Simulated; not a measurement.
# Infrared spectrum of LuP from first principles

LuP in the cubic space group F4̄3m, with a = 6.027 Å. Zone-centre modes computed with LDA by linear response on a 2 × 2 × 2 mesh of wavevectors (a plane-wave cutoff of 420 eV and 10 × 10 × 10 k-points), at the computed lattice constants. Each line is drawn with a width of 12 cm⁻¹, chosen for the plot; the lines are those of transverse modes, and the longitudinal ones of polar modes lie higher.

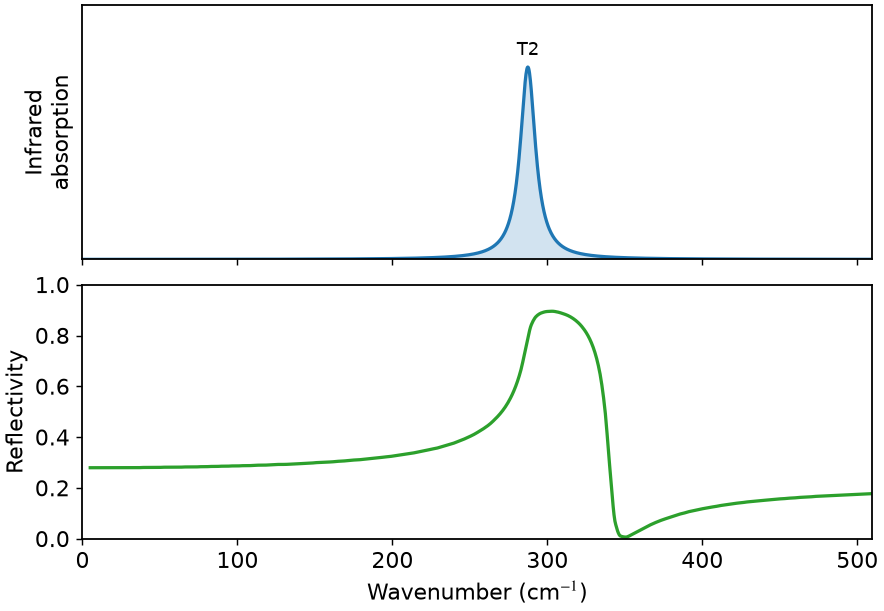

With two atoms in the primitive cell there are 3 optical modes. The two transverse ones lie at 287.4 cm⁻¹; the longitudinal one is lifted by its electric field. More than 80 % of the light is reflected from about 290 to 325 cm⁻¹: the reststrahlen band. The reflectivity treats each mode as an oscillator whose damping is assumed to be 2 % of its frequency.

This is a hypothetical crystal: its structure was drawn up for calculations, not measured.

The run (DFPT phonons, LDA, LuP, 2 atoms, k-mesh 10×10×10, cutoff 420 eV, q-mesh 2×2×2) took 60 s on 4 threads of Arm Neoverse V2, shared host.
